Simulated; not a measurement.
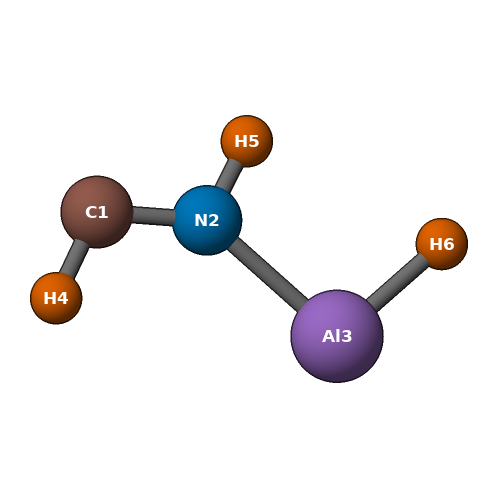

The questions are on Mulliken charges. State: neutral, doublet. The geometry was computed by an optimisation with PBE-D4/def2-SVP. No frequency run is at hand to confirm it as a minimum. Level of theory: UKS PBE-D4/def2-SVP.

> Which atom carries the highest charge (most positive or least negative)?

Al3 (0.29 e).

> And the lowest?

N2 (−0.24 e).

List the Mulliken charges.

| atom | value (e) |
| --- | --- |
| C1 | −0.11 |
| N2 | −0.24 |
| Al3 | 0.29 |
| H4 | 0.05 |
| H5 | 0.18 |
| H6 | −0.17 |

Mulliken values depend strongly on the basis set and can even reverse the polarity of a bond.

The run behind this (6 atoms in its input) took 30 s of wall time on 2 threads of Intel Xeon Platinum 8259CL. The host was shared, and the program was a development build.
